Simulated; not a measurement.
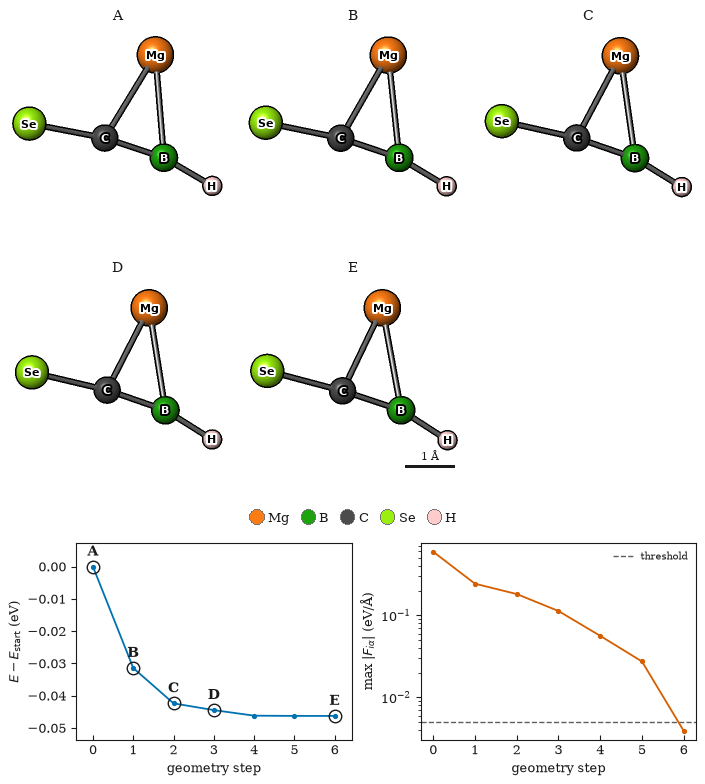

Frames of a relaxation of CHBMgSe, marked on the history of the run. A ball-and-stick model, seen from a free direction.



The calculation used RKS PBE0-D4/def2-TZVP. (force threshold 0.005 eV/Å; at most 200 steps)

**Describe the path.**

After 6 geometry steps the energy has fallen by 0.046 eV. The largest force component goes from 0.6 to 0.0039 eV/Å. The Mg atom moves most after the best rigid fit: 0.20 Å. Largest moves by element: Mg 0.20 Å, Se 0.14 Å, C 0.07 Å, B 0.05 Å, H 0.05 Å. Among the contacts that change: C–Mg 2.386 → 2.221 Å, B–H 1.199 → 1.177 Å, B–C 1.403 → 1.383 Å, B–Mg 2.231 → 2.215 Å. Bond angles that change, for instance: Mg–C–Se 120.8° → 111.9°, Mg–B–H 115.1° → 123.7°, Mg–B–C 78.5° → 72.1°. From step 0 to 1: the Mg atom moves most (0.05 Å), energy −0.031 eV. From step 1 to 2: the Mg atom moves most (0.07 Å), energy −0.011 eV. From step 2 to 3: the Mg atom moves most (0.03 Å), energy −0.002 eV. From step 3 to 6: the Mg atom moves most (0.04 Å), energy −0.002 eV.

Cost: the PBE0-D4/def2-TZVP run behind this (5 atoms in its input) took 42 s of wall time on 2 threads of Arm Neoverse V2. The command was `dft run in.yaml --threads 2 --pin off --events-out ev --progress --plain --max-ram 4352MiB`. The host was shared with other jobs. The program was a development build.
